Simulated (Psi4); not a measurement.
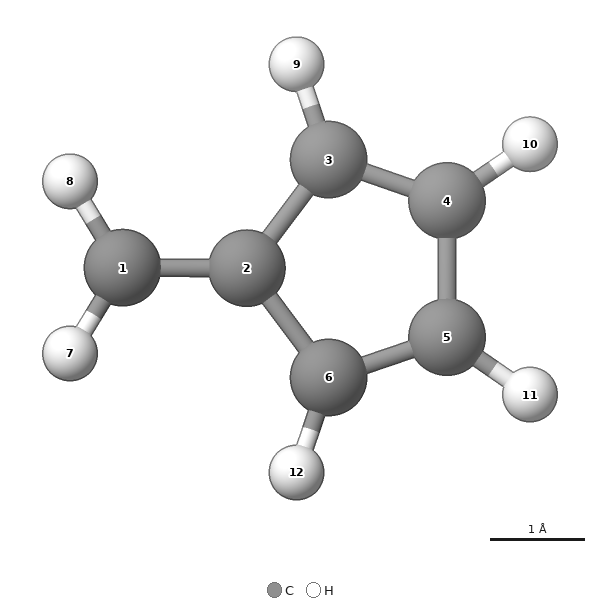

**Figure 1.** The structure as given in the input (ball-and-stick view, seen at a tilt; atoms are numbered from 1 in the order of the input). Bond lengths as drawn: C–C 1.34 to 1.47 Å and C–H 1.08 Å.

**Single-point calculation, with input and output: C6H6 (charge +1)**

System: C6H6, charge +1, multiplicity 2.
Method: B2PLYP/def2-SVP, UKS (Psi4 1.11).

The geometry is that of the parent species in another charge or spin state. The geometry comes from this level: PBE0-D4/def2-TZVP.

Input (job.json)
```
{
 "schema_name": "qcschema_input",
 "schema_version": 1,
 "molecule": {
  "schema_name": "qcschema_molecule",
  "schema_version": 2,
  "symbols": ["C", "C", "C", "C", "C", "C", "H", "H", "H", "H", "H", "H"],
  "geometry": [-1.54598494, -3.01902646, 1.7132257, -0.51003708, -1.01629471, 0.57731133, 1.23380219, 0.81333812, 1.7056668, 1.82320777, 2.52750869, -0.07880158, 0.49416338, 1.88481284, -2.4239517, -0.89119484, -0.21429494, -2.04411675, -2.82211699, -4.2704031, 0.71148189, -1.1440402, -3.45857675, 3.67381656, 1.89426147, 0.74568593, 3.63658895, 3.07061598, 4.13150823, 0.14475302, 0.62965674, 2.95099632, -4.16287768, -2.08701353, -1.17956705, -3.38884586],
  "molecular_charge": 1,
  "molecular_multiplicity": 2,
  "fix_symmetry": "c1",
  "fix_com": true,
  "fix_orientation": true
 },
 "driver": "energy",
 "model": {
  "method": "b2plyp",
  "basis": "def2-SVP"
 },
 "keywords": {
  "reference": "uks",
  "puream": true,
  "e_convergence": 1e-09,
  "d_convergence": 1e-08,
  "scf_type": "pk",
  "dft_radial_points": 99,
  "dft_spherical_points": 590,
  "num_frozen_docc": 6,
  "maxiter": 100
 }
}
```

Run on 1 thread of Intel Xeon (Granite Rapids), 96 GiB of memory available, shared host.

Run as:
```bash
psi4 --qcschema job.json -n 1 --memory 1600MB
```

The program's output
```
Psi4 1.11 release

   => Loading Basis Set <=

    Name: DEF2-SVP
    Role: ORBITAL
    Keyword: BASIS

         ---------------------------------------------------------
                                   SCF
                              UKS Reference
                        1 Threads,   1525 MiB Core
         ---------------------------------------------------------

  ==> Geometry <==

    Molecular point group: c1
    Full point group: C1

    Geometry (in Bohr), charge = 1, multiplicity = 2:

       Center              X                  Y                   Z               Mass
    ------------   -----------------  -----------------  -----------------  -----------------
         C           -1.545984940000    -3.019026460000     1.713225700000    12.000000000000
         C           -0.510037080000    -1.016294710000     0.577311330000    12.000000000000
         C            1.233802190000     0.813338120000     1.705666800000    12.000000000000
         C            1.823207770000     2.527508690000    -0.078801580000    12.000000000000
         C            0.494163380000     1.884812840000    -2.423951700000    12.000000000000
         C           -0.891194840000    -0.214294940000    -2.044116750000    12.000000000000
         H           -2.822116990000    -4.270403100000     0.711481890000     1.007825032230
         H           -1.144040200000    -3.458576750000     3.673816560000     1.007825032230
         H            1.894261470000     0.745685930000     3.636588950000     1.007825032230
         H            3.070615980000     4.131508230000     0.144753020000     1.007825032230
         H            0.629656740000     2.950996320000    -4.162877680000     1.007825032230
         H           -2.087013530000    -1.179567050000    -3.388845860000     1.007825032230

  Running in c1 symmetry.

  Rotational constants: A =      0.27634  B =      0.12778  C =      0.08738 [cm^-1]
  Rotational constants: A =   8284.61056  B =   3830.71630  C =   2619.58555 [MHz]
  Nuclear repulsion =  201.663546934606927

  Charge       = 1
  Multiplicity = 2
  Electrons    = 41
  Nalpha       = 21
  Nbeta        = 20

  ==> Algorithm <==

  SCF Algorithm Type is PK.
  DIIS enabled.
  MOM disabled.
  Fractional occupation disabled.
  Guess Type is SAD.
  Energy threshold   = 1.00e-09
  Density threshold  = 1.00e-08
  Integral threshold = 1.00e-12

  ==> Primary Basis <==

  Basis Set: DEF2-SVP
    Blend: DEF2-SVP
    Number of shells: 54
    Number of basis functions: 114
    Number of Cartesian functions: 120
    Spherical Harmonics?: true
    Max angular momentum: 2

  ==> DFT Potential <==

   => LibXC <=

    Version 7.1.2

   => Composite Functional: B2PLYP <=

    B2PLYP Double Hybrid Exchange-Correlation Functional

    Deriv               =              1
    GGA                 =           TRUE
    Meta                =          FALSE

    Exchange Hybrid     =           TRUE
    MP2 Hybrid          =           TRUE

   => Exchange Functionals <=

    0.4700     XC_GGA_X_B88

   => Exact (HF) Exchange <=

    0.5300               HF

   => Correlation Functionals <=

    0.7300     XC_GGA_C_LYP

   => MP2 Correlation <=

    0.2700       MP2

   => LibXC Density Thresholds  <==

    XC_GGA_C_LYP:  1.00E-14
    XC_GGA_X_B88:  1.00E-15

   => Molecular Quadrature <=

    Radial Scheme          =       TREUTLER
    Pruning Scheme         =           NONE
    Nuclear Scheme         =       TREUTLER

    Blocking Scheme        =         OCTREE
    BS radius alpha        =              1
    Pruning alpha          =              1
    Radial Points          =             99
    Spherical Points       =            590
    Total Points           =         653121
    Total Blocks           =           4603
    Max Points             =            256
    Max Functions          =            113
    Weights Tolerance      =       1.00E-15

  ==> Integral Setup <==

  Using in-core PK algorithm.
   Calculation information:
      Number of atoms:                  12
      Number of AO shells:              54
      Number of primitives:            102
      Number of atomic orbitals:       120
      Number of basis functions:       114

      Integral cutoff                 1.00e-12
      Number of threads:                 1

  Performing in-core PK
  Using 42974580 doubles for integral storage.
  We computed 1020763 shell quartets total.
  Whereas there are 1103355 unique shell quartets.

  ==> DiskJK: Disk-Based J/K Matrices <==

    J tasked:                  Yes
    K tasked:                  Yes
    wK tasked:                  No
    Memory [MiB]:             1029
    Schwarz Cutoff:          1E-12

  Cached 6.3% of DFT collocation blocks in 0.107 [GiB].

  Minimum eigenvalue in the overlap matrix is 7.5634386486E-04.
  Reciprocal condition number of the overlap matrix is 1.1776068549E-04.
    Using symmetric orthogonalization.

  ==> Pre-Iterations <==

  SCF Guess: Superposition of Atomic Densities via on-the-fly atomic UHF (no occupation information).

   -------------------------
    Irrep   Nso     Nmo
   -------------------------
     A        114     114
   -------------------------
    Total     114     114
   -------------------------

  ==> Iterations <==

                        Total Energy        Delta E     RMS |[F,P]|

   @UKS iter SAD:  -231.06233689977157   -2.31062e+02   0.00000e+00
   @UKS iter   1:  -231.11228833127745   -4.99514e-02   3.43597e-03 ADIIS/DIIS
   @UKS iter   2:  -231.17716713132049   -6.48788e-02   2.10510e-03 ADIIS/DIIS
   @UKS iter   3:  -231.20910301059848   -3.19359e-02   2.68521e-04 ADIIS/DIIS
   @UKS iter   4:  -231.20970905508179   -6.06044e-04   1.49288e-04 ADIIS/DIIS
   @UKS iter   5:  -231.20992170943643   -2.12654e-04   4.85560e-05 DIIS
   @UKS iter   6:  -231.20997267235165   -5.09629e-05   2.38575e-05 DIIS
   @UKS iter   7:  -231.20999344042096   -2.07681e-05   1.24905e-05 DIIS
   @UKS iter   8:  -231.20999771087708   -4.27046e-06   5.11207e-06 DIIS
   @UKS iter   9:  -231.20999877046233   -1.05959e-06   3.87565e-06 DIIS
   @UKS iter  10:  -231.20999965725346   -8.86791e-07   3.05017e-06 DIIS
   @UKS iter  11:  -231.21000122951222   -1.57226e-06   1.77249e-06 DIIS
   @UKS iter  12:  -231.21000184556209   -6.16050e-07   4.96446e-07 DIIS
   @UKS iter  13:  -231.21000186905883   -2.34967e-08   1.41794e-07 DIIS
   @UKS iter  14:  -231.21000186959751   -5.38677e-10   5.31023e-08 DIIS
   @UKS iter  15:  -231.21000186962931   -3.18039e-11   2.78629e-08 DIIS
   @UKS iter  16:  -231.21000186963721   -7.90124e-12   7.80111e-09 DIIS
  Energy and wave function converged.

  ==> Post-Iterations <==

   Electrons on quadrature grid:
      Nalpha   =   20.9999994444 ; deviation = -5.556e-07
      Nbeta    =   19.9999991673 ; deviation = -8.327e-07
      Ntotal   =   40.9999986117 ; deviation = -1.388e-06

   @Spin Contamination Metric:   2.295694058E-02
   @S^2 Expected:                7.500000000E-01
   @S^2 Observed:                7.729569406E-01
   @S   Expected:                5.000000000E-01
   @S   Observed:                5.000000000E-01

    Orbital Energies [Eh]
    ---------------------

    Alpha Occupied:

       1A    -10.885460     2A    -10.885437     3A    -10.868245
       4A    -10.867864     5A    -10.857351     6A    -10.846567
       7A     -1.238890     8A     -1.083197     9A     -1.071826
      10A     -0.943909    11A     -0.856373    12A     -0.850220
      13A     -0.796820    14A     -0.718848    15A     -0.711049
      16A     -0.695439    17A     -0.682758    18A     -0.664247
      19A     -0.631840    20A     -0.532915    21A     -0.512833

    Alpha Virtual:

      22A     -0.242741    23A     -0.097036    24A     -0.057036
      25A     -0.049716    26A     -0.023120    27A     -0.022545
      28A      0.009612    29A      0.015304    30A      0.024395
      31A      0.095290    32A      0.096943    33A      0.164185
      34A      0.183061    35A      0.216057    36A      0.223962
      37A      0.260496    38A      0.279141    39A      0.293647
      40A      0.330772    41A      0.337885    42A      0.339471
      43A      0.350692    44A      0.384642    45A      0.400232
      46A      0.410604    47A      0.478040    48A      0.491571
      49A      0.515775    50A      0.544103    51A      0.554054
      52A      0.557710    53A      0.570968    54A      0.582804
      55A      0.605386    56A      0.612242    57A      0.632219
      58A      0.684377    59A      0.691222    60A      0.745844
      61A      0.782332    62A      0.910535    63A      0.980128
      64A      1.034325    65A      1.085872    66A      1.114421
      67A      1.131078    68A      1.139875    69A      1.161443
      70A      1.162925    71A      1.179354    72A      1.186208
      73A      1.488491    74A      1.517707    75A      1.519820
      76A      1.555822    77A      1.571260    78A      1.578821
      79A      1.581830    80A      1.659686    81A      1.667817
      82A      1.687164    83A      1.706294    84A      1.740583
      85A      1.799358    86A      1.832112    87A      1.832701
      88A      1.934499    89A      1.971383    90A      1.994668
      91A      1.998080    92A      2.013224    93A      2.039697
      94A      2.051370    95A      2.103787    96A      2.191864
      97A      2.216684    98A      2.235013    99A      2.270155
     100A      2.413351   101A      2.456929   102A      2.499617
     103A      2.516101   104A      2.540386   105A      2.588211
     106A      2.650102   107A      2.654782   108A      2.695117
     109A      2.784402   110A      2.855925   111A      2.945045
     112A      3.281382   113A      3.311381   114A      3.409677

    Beta Occupied:

       1A    -10.876871     2A    -10.876869     3A    -10.866905
       4A    -10.866475     5A    -10.857505     6A    -10.847947
       7A     -1.221674     8A     -1.082444     9A     -1.039318
      10A     -0.939501    11A     -0.847885    12A     -0.840027
      13A     -0.795271    14A     -0.717052    15A     -0.704939
      16A     -0.691757    17A     -0.663644    18A     -0.628373
      19A     -0.628194    20A     -0.508523

    Beta Virtual:

      21A     -0.319178    22A     -0.215206    23A     -0.057004
      24A     -0.047006    25A     -0.028895    26A     -0.022711
      27A     -0.020667    28A      0.010940    29A      0.017616
      30A      0.028375    31A      0.097580    32A      0.099706
      33A      0.167980    34A      0.193002    35A      0.222285
      36A      0.224872    37A      0.276929    38A      0.279193
      39A      0.298028    40A      0.339229    41A      0.344674
      42A      0.352344    43A      0.358264    44A      0.403696
      45A      0.414390    46A      0.419935    47A      0.496098
      48A      0.509705    49A      0.522124    50A      0.547764
      51A      0.557080    52A      0.558252    53A      0.572281
      54A      0.584228    55A      0.610448    56A      0.614943
      57A      0.635019    58A      0.692266    59A      0.699825
      60A      0.748745    61A      0.782634    62A      0.914726
      63A      0.980197    64A      1.045347    65A      1.089189
      66A      1.116460    67A      1.132907    68A      1.155978
      69A      1.164157    70A      1.171067    71A      1.196445
      72A      1.196853    73A      1.490585    74A      1.519922
      75A      1.520358    76A      1.564075    77A      1.573373
      78A      1.582499    79A      1.585604    80A      1.670401
      81A      1.675278    82A      1.689911    83A      1.708513
      84A      1.754910    85A      1.801325    86A      1.839534
      87A      1.843201    88A      1.942579    89A      1.971931
      90A      2.011031    91A      2.011727    92A      2.021055
      93A      2.041168    94A      2.065067    95A      2.106708
      96A      2.196371    97A      2.220731    98A      2.248914
      99A      2.271627   100A      2.425730   101A      2.473264
     102A      2.508299   103A      2.525369   104A      2.544669
     105A      2.589059   106A      2.651619   107A      2.659904
     108A      2.698218   109A      2.786988   110A      2.856610
     111A      2.946498   112A      3.282696   113A      3.314657
     114A      3.412405

    Final Occupation by Irrep:
              A
    DOCC [    20 ]
    SOCC [     1 ]
    NA   [    21 ]
    NB   [    20 ]

  @UKS Final Energy:  -231.21000186963721

   => Energetics <=

    Nuclear Repulsion Energy =            201.6635469346069272
    One-Electron Energy =                -700.1812729260277592
    Two-Electron Energy =                 283.7896504095733690
    DFT Exchange-Correlation Energy =     -16.4819262877897721
    Empirical Dispersion Energy =           0.0000000000000000
    VV10 Nonlocal Energy =                  0.0000000000000000
    Total Energy =                       -231.2100018696372388

  UHF NO Occupations:
  HONO-2 :   19  A 1.9995689
  HONO-1 :   20  A 1.9896105
  HONO-0 :   21  A 1.0000000
  LUNO+0 :   22  A 0.0103895
  LUNO+1 :   23  A 0.0004311
  LUNO+2 :   24  A 0.0003897
  LUNO+3 :   25  A 0.0001022

Computation Completed

Properties will be evaluated at   0.000000,   0.000000,   0.000000 [a0]

Properties computed using the SCF density matrix

 Multipole Moments:

 ------------------------------------------------------------------------------------
     Multipole            Electronic (a.u.)      Nuclear  (a.u.)        Total (a.u.)
 ------------------------------------------------------------------------------------

 L = 1.  Multiply by 2.5417464519 to convert [e a0] to [Debye]
 Dipole X            :         -3.1104893            3.1651023            0.0546130
 Dipole Y            :         -4.7026783            4.7759048            0.0732265
 Dipole Z            :          2.6479420           -2.6890803           -0.0411383
 Magnitude           :                                                    0.1001852

 ------------------------------------------------------------------------------------

	total time  =         43 seconds =       0.72 minutes

   => Loading Basis Set <=

    Name: (DEF2-SVP AUX)
    Role: RIFIT
    Keyword: DF_BASIS_MP2

	 --------------------------------------------------------
	                          DF-MP2
	      2nd-Order Density-Fitted Moller-Plesset Theory
	              UMP2 Wavefunction,   1 Threads

	 --------------------------------------------------------

	 --------------------------------------------------------
	                 NBF =   114, NAUX =   372
	 --------------------------------------------------------
	   CLASS    FOCC     OCC    AOCC    AVIR     VIR    FVIR
	   ALPHA       6      21      15      93      93       0
	    BETA       6      20      14      94      94       0
	 --------------------------------------------------------

	-----------------------------------------------------------
	 ==================> DF-MP2 Energies <====================
	-----------------------------------------------------------
	 Reference Energy          =    -231.2100018696372103 [Eh]
	 Singles Energy            =      -0.0000000000000000 [Eh]
	 Same-Spin Energy          =      -0.2275938271864280 [Eh]
	 Opposite-Spin Energy      =      -0.6746843887360117 [Eh]
	 Correlation Energy        =      -0.9022782159224396 [Eh]
	 Total Energy              =    -232.1122800855596608 [Eh]
	-----------------------------------------------------------
	 ================> DF-SCS-MP2 Energies <==================
	-----------------------------------------------------------
	 SCS Same-Spin Scale       =       0.3333333333333333 [-]
	 SCS Opposite-Spin Scale   =       1.2000000000000000 [-]
	 SCS Same-Spin Energy      =      -0.0758646090621427 [Eh]
	 SCS Opposite-Spin Energy  =      -0.8096212664832140 [Eh]
	 SCS Correlation Energy    =      -0.8854858755453566 [Eh]
	 SCS Total Energy          =    -232.0954877451825666 [Eh]
	-----------------------------------------------------------

    B2PLYP Energy Summary
    ---------------------
    DFT Reference Energy                  =  -231.2100018696372103
    Scaled MP2 Correlation                =    -0.2436151182990587
    @Final double-hybrid DFT total energy =  -231.4536169879362717

	total time  =          1 seconds =       0.02 minutes

    Psi4 run time: 0:00:43.25
```

File result.json
```
{
 "driver": "energy",
 "model": {
  "method": "b2plyp",
  "basis": "def2-SVP"
 },
 "success": true,
 "return_result": -231.45361698793627,
 "properties": {
  "calcinfo_nbasis": 114,
  "calcinfo_nmo": 114,
  "calcinfo_nalpha": 21,
  "calcinfo_nbeta": 20,
  "calcinfo_natom": 12,
  "nuclear_repulsion_energy": 201.66354693460693,
  "return_energy": -231.45361698793627,
  "scf_one_electron_energy": -700.1812729260278,
  "scf_two_electron_energy": 283.78965040957337,
  "scf_xc_energy": -16.481926287789772,
  "scf_dipole_moment": [0.05461303714850718, 0.07322652939016905, -0.04113828526597452],
  "scf_total_energy": -231.2100018696372,
  "scf_iterations": 16
 }
}
```

Results in brief

| quantity | value |
| --- | --- |
| outcome | converged |
| total energy | −231.453617 hartree |
| SCF energy | −231.210002 hartree |
| basis functions | 114 |
| ⟨S²⟩ | 0.773 |
| wall time | 44 s |
| peak memory | 0.69 GiB |
